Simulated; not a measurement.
**H3Cl: geometry relaxation (part 2 of 2)**

Continued. System: H3Cl (disordered cell, 12 atoms in the cell). Method: DFT PBE-D3(BJ), scalar-relativistic, plane waves, PAW, no spin polarisation; cutoff 420 eV, 1×1×1 k-mesh, Fermi–Dirac smearing of 0.02 eV. It belongs to a series of runs on one base structure; here: start relaxed.

Geometry of the input (Å; fractional positions):
```
6.8106  0.0000  0.0000
0.0000  6.8106  0.0000
0.0000  0.0000  6.8106
Cl 0.2331  0.4652  0.3511
H  0.1130  0.5302  0.2220
Cl 0.2529  0.9877  0.4469
H  0.2531  0.9867  0.2589
Cl 0.0198  0.3680  0.8673
H  0.0911  0.3327  0.6970
H  0.3841  0.3125  0.7720
H  0.4190  0.3070  0.6697
H  0.7803  0.9009  0.7887
H  0.7595  0.9289  0.6863
H  0.4551  0.8874  0.0181
H  0.5527  0.8433  0.0334
```

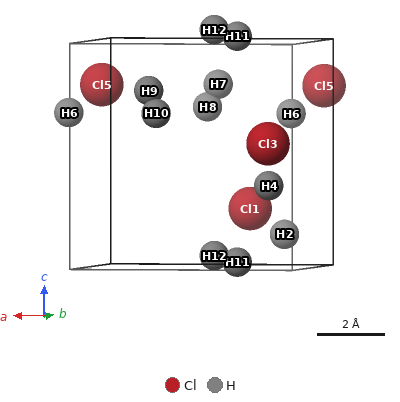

*The geometry at step 7 of the log (spheres-only view of the cell of the calculation, seen at an oblique angle; atoms are numbered from 1 in the order of the input).*

**Log, continued**
```
relax step  13: F+E_penalty+E_count = -3384.88810177 eV  Δ(F+E_penalty+E_count) = -5.732e-2 eV  max|allowed force component| = 4.220e-1 eV/Å  Δτ_max = 0.1954 Å  (7 SCF iters, accepted)
preconditioner: auto → Resta (q_TF=auto, 1.843 Å⁻¹)  ε∞=1.8  [insulator: Δε(μ)=6.638 eV  Ē_g=12.997 eV  σ=0.020 eV  W_gap=1.00  n_scr=26 (ndim 8)  ℏωp=11.4 eV  f_vac=0.357  D(μ)=0.00/eV (n_scr^D=0)  ε∞_Penn≈1.8  vacuum switching on, ρ_ref=1.2e-2 e/Å³]
[...]
SCF iter   2: F=—  HF=-3384.939929 eV  |F-HF|=—  |Δ(HF+E_count)|=   6.85e-2  Δρ=7.13e-3  dr2=7.35e-2  ethr=1.22e-3  ⟨swp⟩=2.0  Hψ=35  notcnv=0  defer=4
SCF iter   3: F=—  HF=-3384.931966 eV  |F-HF|=—  |Δ(HF+E_count)|=   7.96e-3  Δρ=8.01e-4  dr2=1.50e-3  ethr=2.45e-4  ⟨swp⟩=2.0  Hψ=38  notcnv=0  defer=4
SCF iter   4: F=—  HF=-3384.931929 eV  |F-HF|=—  |Δ(HF+E_count)|=   3.61e-5  Δρ=1.86e-4  dr2=1.02e-4  ethr=4.99e-6  ⟨swp⟩=2.0  Hψ=41  notcnv=0  defer=5
SCF iter   5: F=—  HF=-3384.931949 eV  |F-HF|=—  |Δ(HF+E_count)|=   1.97e-5  Δρ=5.06e-5  dr2=7.57e-6  ethr=3.39e-7  ⟨swp⟩=2.0  Hψ=32  notcnv=0  defer=5
SCF iter   6: F=—  HF=-3384.931976 eV  |F-HF|=—  |Δ(HF+E_count)|=   2.65e-5  Δρ=9.90e-6  dr2=3.47e-7  ethr=2.52e-8  ⟨swp⟩=2.0  Hψ=37  notcnv=0  defer=5
SCF iter   7: F=-3384.931976 eV  HF=-3384.931976 eV  |F-HF|=4.76e-9  |Δ(HF+E_count)|=   8.27e-8  Δρ=2.45e-6  dr2=1.72e-8  ethr=3.33e-10  ⟨swp⟩=5.0  Hψ=82  notcnv=0
SCF 14 converged in 7 iterations: F = -3384.931976 eV  dr2 = 1.72e-8
relax step  14: F+E_penalty+E_count = -3384.93197570 eV  Δ(F+E_penalty+E_count) = -4.387e-2 eV  max|allowed force component| = 2.987e-1 eV/Å  Δτ_max = 0.1902 Å  (7 SCF iters, accepted)
SCF converged after 7 iterations
Free energy (F): -3384.931976 eV
Harris-Foulkes:  -3384.931976 eV  (|F-HF|=4.76e-9)
Internal energy: -3384.931976 eV  (E = F + TS)
E sigma→0 (E₀):  -3384.931976 eV
Fermi energy:    -2.146506 eV
--- Per-component energies (eV) ---
  E_band       = -282.936891
  E_kinetic    = 595.586478
  E_local      = -1650.149479  (includes V_loc(G=0)·N_el)
  E_nonlocal   = 100.278433
  E_hartree    = 565.206381
  E_xc         = -396.672362
  E_vxc        = -462.627477  (∫ρ·V_xc dr)
  E_paw        = -1982.577818  (= ΣΔE_a)
  E_vpaw       = 3.571660  (= ΣTr[D̂ρ^β])
  E_aug_tail   = -0.010302  (compensation charges beyond the density's cutoff)
  E_ewald      = -616.257713
  E_disp       = -0.335592  (pairwise vdW)
  E_smearing   = -0.000000  (= −TS)
  E_closure    = 0.000000  (closes the sum)
  Σ components = -3384.931976   (vs F -3384.931976, Δ=0.00e0)
--- Forces (eV/Å), atoms counted from 1 ---
  atom   1  Cl     0.05575723     0.00256492     0.04332668
  atom   2  H     -0.01749459     0.00308075    -0.06412044
  atom   3  Cl    -0.02350607     0.01053822    -0.02521386
  atom   4  H      0.01779547    -0.01967707     0.06547526
  atom   5  Cl     0.24438943    -0.01322794    -0.17153912
  atom   6  H     -0.26112173     0.01901355     0.16711283
  atom   7  H     -0.00782786    -0.07559801    -0.29873335
  atom   8  H     -0.00980284     0.07146050     0.24627626
  atom   9  H      0.09657254    -0.02991933    -0.01352002
  atom  10  H     -0.08001900     0.04004385     0.00458146
  atom  11  H      0.20057028    -0.28851844     0.19327778
  atom  12  H     -0.21531083     0.28021007    -0.14692618
  max |Σ_I F_I| component: 2.89e-5 eV/Å
--- Relaxed structure (14 steps of the walk, 14 accepted, 0 SCFs on fresh bases) ---
  F+E_penalty+E_count = -3384.93197570 eV   max|allowed force component| = 2.987e-1 eV/Å
  atoms:
    - { symbol: Cl, position: [0.3109008685742769, 0.40306948694654876, 0.1668226236908097] }
    - { symbol: H, position: [0.14012971215128037, 0.4062291135077732, 0.08075354912999468] }
    - { symbol: Cl, position: [0.3551160079907166, 0.9109456557369583, 0.6289430985181198] }
    - { symbol: H, position: [0.3302670969710065, 0.9257704007498647, 0.4399367888039155] }
    - { symbol: Cl, position: [-0.0783860845777837, 0.3998561595481937, 0.7912873026575518] }
    - { symbol: H, position: [0.09238631536300958, 0.3911731997166604, 0.7027895988006975] }
    - { symbol: H, position: [0.3914241931175954, 0.4205312024073566, 0.7528286533178574] }
    - { symbol: H, position: [0.3893636900310496, 0.3908166840349069, 0.6435997635397751] }
    - { symbol: H, position: [0.8970784524354632, 0.8666228301366489, 0.7130891375735378] }
    - { symbol: H, position: [0.813724280057341, 0.924330796460954, 0.6685679945066836] }
    - { symbol: H, position: [0.31251065787110166, 0.9536989875598196, 0.0920541056643587] }
    - { symbol: H, position: [0.35920521001494304, 0.8575480831943155, 0.13069218379669878] }
```

**Trajectory as extended XYZ (Å, eV, eV/Å), 14 frames, from step=1 to step=14**
```
12
Lattice="6.8106 0.0000 0.0000 0.0000 6.8106 0.0000 0.0000 0.0000 6.8106" Properties=species:S:1:pos:R:3:forces:R:3 step=1 energy=-3383.99396
Cl    1.5879    3.1685    2.3909    0.1658   0.0787  -0.0883
H     0.7694    3.6113    1.5121   -0.1353   0.1503  -0.1819
Cl    1.7222    6.7267    3.0434    0.0341  -0.2284   0.5733
H     1.7239    6.7196    1.7634    0.0195   0.0566  -0.2860
Cl    0.1350    2.5061    5.9066   -0.5672  -0.0461   0.3813
H     0.6207    2.2656    4.7471    0.0854  -0.0001  -0.4065
H     2.6161    2.1285    5.2578    0.0362   0.0583   0.4925
H     2.8534    2.0912    4.5609    0.3651  -0.0603  -0.4152
H     5.3140    6.1358    5.3718    0.1350  -0.1143   0.3912
H     5.1728    6.3263    4.6738   -0.0657   0.1197  -0.4717
H     3.0992    6.0437    0.1231   -0.4270   0.1809  -0.1043
H     3.7644    5.7437    0.2278    0.3543  -0.1955   0.1157
12
Lattice="6.8106 0.0000 0.0000 0.0000 6.8106 0.0000 0.0000 0.0000 6.8106" Properties=species:S:1:pos:R:3:forces:R:3 step=2 energy=-3384.17144
Cl    1.6245    3.2268    2.3035    0.0859  -0.1015  -0.1237
H     0.7473    3.6602    1.4708   -0.0681   0.0622  -0.1219
Cl    1.7388    6.6182    3.1164    0.0076   0.0048   0.1295
H     1.7330    6.7481    1.8280    0.0272   0.0295   0.1563
Cl   -0.0493    2.4415    5.8864   -0.1385  -0.0904  -0.1972
H     0.5769    2.3079    4.7540   -0.0934   0.0717   0.1179
H     2.7050    2.1405    5.2805    0.0653   0.0575   0.1193
H     2.9539    2.0788    4.5759    0.1241  -0.0182  -0.0119
H     5.3360    6.1361    5.3571    0.0525  -0.0169   0.0074
H     5.1841    6.3286    4.6497    0.0086   0.0078  -0.0814
H     3.0803    6.0449    0.1091   -0.0501   0.0150  -0.0467
H     3.7483    5.7355    0.2472   -0.0210  -0.0215   0.0527
12
Lattice="6.8106 0.0000 0.0000 0.0000 6.8106 0.0000 0.0000 0.0000 6.8106" Properties=species:S:1:pos:R:3:forces:R:3 step=3 energy=-3384.27208
Cl    1.6514    3.1558    2.1632   -0.1460   0.0667  -0.2849
H     0.7342    3.6860    1.4145    0.1669  -0.0995   0.0771
Cl    1.7443    6.6196    3.2354    0.0057  -0.0128  -0.2197
H     1.7545    6.7846    1.9392    0.0229  -0.0227   0.4574
Cl   -0.2199    2.3719    5.8222    0.4589  -0.0054  -0.8567
H     0.5743    2.3636    4.7511   -0.5762   0.0273   0.7607
H     2.7711    2.1685    5.3269    0.1099   0.0392  -0.1286
H     3.0285    2.0847    4.6178   -0.0174   0.0340   0.2508
H     5.3652    6.1314    5.3303   -0.0097   0.0354  -0.2322
H     5.2038    6.3253    4.6171    0.0575  -0.0664   0.1681
H     3.0519    6.0462    0.0960    0.2025  -0.0989   0.0211
H     3.7196    5.7293    0.2648   -0.2749   0.1030  -0.0131
12
Lattice="6.8106 0.0000 0.0000 0.0000 6.8106 0.0000 0.0000 0.0000 6.8106" Properties=species:S:1:pos:R:3:forces:R:3 step=4 energy=-3384.41460
Cl    1.7174    3.0750    2.0050   -0.0736   0.0310  -0.1654
H     0.7717    3.5606    1.2633    0.1172  -0.0923   0.0177
Cl    1.8065    6.5426    3.4039    0.0132  -0.0093  -0.1100
H     1.8163    6.7280    2.1157    0.0297  -0.0226   0.2873
Cl   -0.3143    2.4435    5.7073    0.3097   0.0080  -0.6154
H     0.5220    2.4234    4.6841   -0.4087   0.0203   0.5354
H     2.7574    2.3003    5.4183    0.0644   0.0370  -0.0876
H     3.0311    2.2026    4.7181   -0.0152   0.0367   0.1796
H     5.4182    6.0806    5.3029    0.0020   0.0139  -0.1551
H     5.2516    6.2757    4.5929    0.0369  -0.0421   0.1113
H     2.9681    6.0748    0.0961    0.1214  -0.0520   0.0039
H     3.6328    5.7599    0.2710   -0.1969   0.0715  -0.0017
12
Lattice="6.8106 0.0000 0.0000 0.0000 6.8106 0.0000 0.0000 0.0000 6.8106" Properties=species:S:1:pos:R:3:forces:R:3 step=5 energy=-3384.52096
Cl    1.7749    3.0193    1.9096   -0.0138   0.0028  -0.1062
H     0.8260    3.4328    1.1312    0.0420  -0.0791  -0.0251
Cl    1.8554    6.4948    3.5347    0.0248  -0.0408   0.1066
H     1.8805    6.6857    2.2562    0.0307   0.0059   0.0234
Cl   -0.4413    2.5029    5.5736    0.1342   0.0305  -0.2442
H     0.5037    2.4593    4.6723   -0.1779   0.0073   0.2066
H     2.7491    2.3997    5.4866   -0.0063   0.0468   0.0205
H     3.0384    2.2917    4.7975    0.0116   0.0224   0.0424
H     5.4596    6.0426    5.2768    0.0308  -0.0250  -0.0205
H     5.2862    6.2421    4.5735    0.0022   0.0004  -0.0095
H     2.8946    6.1053    0.0912   -0.0293   0.0242  -0.0284
H     3.5518    5.7907    0.2754   -0.0493   0.0042   0.0338
12
Lattice="6.8106 0.0000 0.0000 0.0000 6.8106 0.0000 0.0000 0.0000 6.8106" Properties=species:S:1:pos:R:3:forces:R:3 step=6 energy=-3384.52096
Cl    1.7749    3.0193    1.9096   -0.0138   0.0028  -0.1064
H     0.8260    3.4328    1.1312    0.0422  -0.0796  -0.0253
Cl    1.8554    6.4948    3.5347    0.0250  -0.0408   0.1066
H     1.8805    6.6857    2.2562    0.0307   0.0057   0.0243
Cl   -0.4413    2.5029    5.5736    0.1337   0.0307  -0.2446
H     0.5037    2.4593    4.6723   -0.1780   0.0074   0.2067
H     2.7491    2.3997    5.4866   -0.0061   0.0473   0.0207
H     3.0384    2.2917    4.7975    0.0117   0.0229   0.0428
H     5.4596    6.0426    5.2768    0.0311  -0.0252  -0.0207
H     5.2862    6.2421    4.5735    0.0024   0.0002  -0.0096
H     2.8946    6.1053    0.0912   -0.0293   0.0242  -0.0283
H     3.5518    5.7907    0.2754   -0.0496   0.0044   0.0338
12
Lattice="6.8106 0.0000 0.0000 0.0000 6.8106 0.0000 0.0000 0.0000 6.8106" Properties=species:S:1:pos:R:3:forces:R:3 step=7 energy=-3384.59507
Cl    1.8331    2.9726    1.7850   -0.1030   0.0262  -0.1313
H     0.8403    3.2834    1.0038    0.1282  -0.1099   0.0340
Cl    1.9251    6.4391    3.6516    0.0345  -0.0541   0.2105
H     1.9449    6.6589    2.3817    0.0295   0.0238  -0.1229
Cl   -0.5020    2.5852    5.5086    0.1258   0.0077  -0.1889
H     0.4887    2.4751    4.6658   -0.1464   0.0178   0.1784
H     2.7244    2.4898    5.5391   -0.0356   0.0504   0.0625
H     3.0317    2.3692    4.8612    0.0211   0.0139  -0.0325
H     5.5020    6.0073    5.2501    0.0518  -0.0439   0.0532
H     5.3155    6.2184    4.5557   -0.0227   0.0318  -0.0756
H     2.8145    6.1437    0.0856   -0.1144   0.0712  -0.0449
H     3.4606    5.8241    0.2904    0.0312  -0.0348   0.0575
12
Lattice="6.8106 0.0000 0.0000 0.0000 6.8106 0.0000 0.0000 0.0000 6.8106" Properties=species:S:1:pos:R:3:forces:R:3 step=8 energy=-3384.64688
Cl    1.8605    2.9417    1.7207   -0.3074   0.0423  -0.3133
H     0.8669    3.1308    0.8838    0.3070  -0.1223   0.2211
Cl    2.0089    6.3935    3.7284    0.0482  -0.0565   0.2342
H     1.9989    6.6395    2.4635    0.0224   0.0295  -0.1619
Cl   -0.5564    2.6265    5.4509    0.1811  -0.0013  -0.1280
H     0.5112    2.4914    4.7111   -0.1696   0.0198   0.1440
H     2.6939    2.5645    5.5594   -0.0433   0.0510   0.0793
H     3.0139    2.4319    4.8898    0.0209   0.0042  -0.0766
H     5.5430    5.9844    5.2254    0.0612  -0.0499   0.0619
H     5.3339    6.2159    4.5439   -0.0329   0.0435  -0.0800
H     2.7367    6.1892    0.0851   -0.1349   0.0868  -0.0481
H     3.3675    5.8576    0.3166    0.0472  -0.0471   0.0674
12
Lattice="6.8106 0.0000 0.0000 0.0000 6.8106 0.0000 0.0000 0.0000 6.8106" Properties=species:S:1:pos:R:3:forces:R:3 step=9 energy=-3384.70437
Cl    1.8839    2.8501    1.5895   -0.4599   0.0463  -0.3796
H     0.8555    2.9739    0.7654    0.4636  -0.1082   0.3257
Cl    2.1564    6.3482    3.8269    0.0489  -0.0353   0.1098
H     2.0650    6.6075    2.5628    0.0152   0.0064  -0.0653
Cl   -0.5483    2.6709    5.4641    0.1671  -0.0207  -0.1210
H     0.5266    2.5033    4.7415   -0.1617   0.0319   0.1428
H     2.6566    2.6578    5.5574   -0.0178   0.0389   0.0490
H     2.9761    2.5071    4.8898    0.0031   0.0021  -0.0805
H     5.6090    5.9536    5.1896    0.0319  -0.0019  -0.0673
H     5.3515    6.2270    4.5356    0.0029   0.0027   0.0518
H     2.6219    6.2631    0.0909   -0.0571   0.0506  -0.0082
H     3.2247    5.9047    0.3652   -0.0363  -0.0128   0.0426
12
Lattice="6.8106 0.0000 0.0000 0.0000 6.8106 0.0000 0.0000 0.0000 6.8106" Properties=species:S:1:pos:R:3:forces:R:3 step=10 energy=-3384.75128
Cl    1.8562    2.7771    1.5477   -0.3696   0.0244  -0.4148
H     0.8932    2.8456    0.6399    0.3619  -0.0607   0.3796
Cl    2.3082    6.2950    3.8941   -0.0049   0.0285  -0.1191
H     2.1188    6.5690    2.6335    0.0448  -0.0486   0.1625
Cl   -0.5581    2.6838    5.4653    0.1242  -0.0121  -0.0451
H     0.5566    2.5288    4.8087   -0.1029   0.0209   0.0471
H     2.6593    2.7349    5.5192    0.0397   0.0012  -0.0807
H     2.9214    2.5634    4.8267   -0.0550   0.0224   0.0410
H     5.7228    5.9164    5.1310   -0.2465   0.2666  -0.5111
H     5.3484    6.2642    4.5494    0.2939  -0.2667   0.4964
H     2.5043    6.3563    0.1163    0.1763  -0.1275   0.1326
H     3.0478    5.9325    0.4468   -0.2617   0.1512  -0.0889
12
Lattice="6.8106 0.0000 0.0000 0.0000 6.8106 0.0000 0.0000 0.0000 6.8106" Properties=species:S:1:pos:R:3:forces:R:3 step=11 energy=-3384.78271
Cl    1.9175    2.7527    1.4351   -0.4893  -0.0168  -0.3585
H     0.8419    2.7402    0.6523    0.5257   0.0042   0.3276
Cl    2.3764    6.2816    3.9658   -0.0221   0.0199  -0.1108
H     2.1910    6.5105    2.6947    0.0392  -0.0396   0.1516
Cl   -0.5306    2.6795    5.4852    0.0598  -0.0112  -0.0806
H     0.5652    2.5601    4.7909   -0.0749   0.0194   0.0851
H     2.6714    2.7895    5.4664    0.0591  -0.0411  -0.2108
H     2.8562    2.5975    4.7492   -0.0764   0.0567   0.1578
H     5.8540    5.8912    5.0558   -0.5433   0.4847  -0.6362
H     5.3696    6.2902    4.5786    0.5917  -0.4850   0.6184
H     2.3956    6.4282    0.1689    0.2408  -0.2276   0.2232
H     2.8708    5.9460    0.5358   -0.3107   0.2364  -0.1669
12
Lattice="6.8106 0.0000 0.0000 0.0000 6.8106 0.0000 0.0000 0.0000 6.8106" Properties=species:S:1:pos:R:3:forces:R:3 step=12 energy=-3384.83079
Cl    1.9545    2.7453    1.3860   -0.2442  -0.0087  -0.2339
H     0.8893    2.7287    0.6069    0.2856   0.0081   0.1951
Cl    2.3831    6.2511    4.0490   -0.0111   0.0179  -0.0690
H     2.2402    6.4443    2.7671    0.0148  -0.0335   0.1206
Cl   -0.4444    2.6876    5.4167    0.0443  -0.0140  -0.0735
H     0.7236    2.6013    4.8358   -0.1675   0.0214   0.0810
H     2.5499    2.8099    5.3544    0.1030  -0.0120  -0.1081
H     2.6987    2.6191    4.6305   -0.0109   0.0253   0.0540
H     5.9261    5.8955    5.0068   -0.3310   0.2984  -0.3948
H     5.4301    6.2899    4.5613    0.3725  -0.2984   0.3762
H     2.2913    6.4520    0.3028    0.1421  -0.1319   0.1545
H     2.7364    5.9425    0.6614   -0.1971   0.1275  -0.1014
12
Lattice="6.8106 0.0000 0.0000 0.0000 6.8106 0.0000 0.0000 0.0000 6.8106" Properties=species:S:1:pos:R:3:forces:R:3 step=13 energy=-3384.88810
Cl    2.0368    2.7394    1.2587   -0.0553   0.0028  -0.0900
H     0.9233    2.7330    0.5748    0.0703   0.0066   0.0622
Cl    2.3885    6.2436    4.1611   -0.0024   0.0022  -0.0724
H     2.2645    6.3636    2.8681    0.0053  -0.0209   0.1255
Cl   -0.5691    2.6798    5.3663    0.4220   0.0052  -0.1288
H     0.6643    2.6531    4.9058   -0.3993   0.0061   0.0954
H     2.6488    2.8373    5.2299    0.0328  -0.0220  -0.1318
H     2.7241    2.6425    4.4937   -0.0618   0.0311   0.1006
H     6.0233    5.8986    4.9347   -0.0349   0.0511  -0.1054
H     5.4978    6.2901    4.5516    0.0582  -0.0492   0.0919
H     2.1904    6.4743    0.4518    0.0843  -0.0544   0.1112
H     2.5861    5.9115    0.7823   -0.1193   0.0414  -0.0585
12
Lattice="6.8106 0.0000 0.0000 0.0000 6.8106 0.0000 0.0000 0.0000 6.8106" Properties=species:S:1:pos:R:3:forces:R:3 step=14 energy=-3384.93198
Cl    2.1174    2.7451    1.1362    0.0558   0.0026   0.0433
H     0.9544    2.7666    0.5500   -0.0175   0.0031  -0.0641
Cl    2.4185    6.2041    4.2835   -0.0235   0.0105  -0.0252
H     2.2493    6.3050    2.9962    0.0178  -0.0197   0.0655
Cl   -0.5339    2.7232    5.3891    0.2444  -0.0132  -0.1715
H     0.6292    2.6641    4.7864   -0.2611   0.0190   0.1671
H     2.6658    2.8641    5.1272   -0.0078  -0.0756  -0.2987
H     2.6518    2.6617    4.3833   -0.0098   0.0715   0.2463
H     6.1096    5.9022    4.8565    0.0966  -0.0299  -0.0135
H     5.5419    6.2952    4.5533   -0.0800   0.0400   0.0046
H     2.1284    6.4952    0.6269    0.2006  -0.2885   0.1933
H     2.4464    5.8404    0.8901   -0.2153   0.2802  -0.1469
```

**Key numbers**

| quantity | value |
| --- | --- |
| outcome | converged |
| electrons treated | 30 |
| free energy | −3384.9320 eV |
| Fermi energy | −2.147 eV |
| final volume | 315.90 Å³ |
| largest force (length of the vector) at the end | 0.401 eV/Å |
| hardware | 1 thread of Intel Xeon (Sapphire Rapids), 64 GiB of memory available, shared host |
| wall time | 11 s |
| peak memory | 0.41 GiB |

**Remarks**

The input asks for low accuracy. The k-point mesh may be coarse for a cell of this size, so the results may not be converged.
